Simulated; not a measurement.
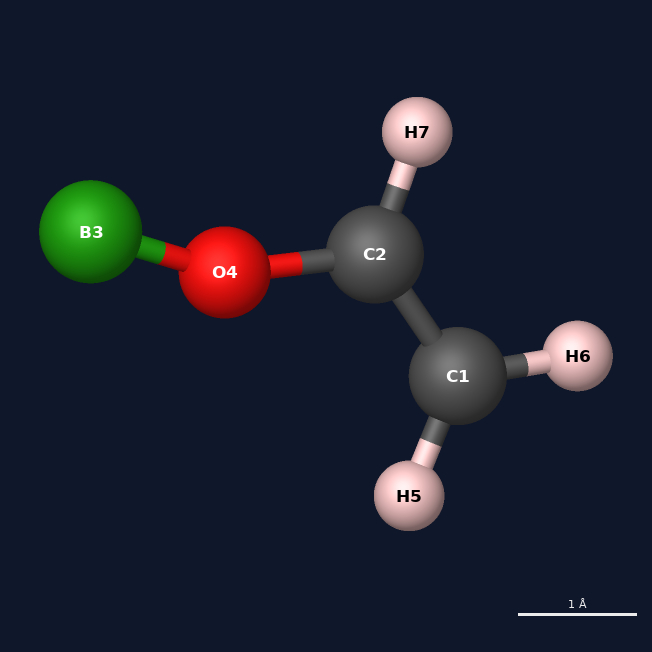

The view is orthographic, and the bar gives the scale. The geometry was computed by an optimisation with PBE-D4/def2-SVP. No frequency run is at hand to confirm it as a minimum.

Give an XYZ file in the frame of the picture: x to the right, y up, z towards the viewer, origin at the mean of the atomic positions.

```xyz
7
C2H3BO
C    0.79  -0.62  -0.43
C    0.09   0.41   0.04
B   -2.33   0.60   1.04
O   -1.19   0.26   0.52
H    0.38  -1.64  -0.45
H    1.81  -0.45  -0.81
H    0.45   1.45   0.08
```

Timing: the calculation behind this (7 atoms in its input) took 9 s of wall time on 2 threads of Arm Neoverse V2. The host was shared, so the time is rough. The program was a development build.
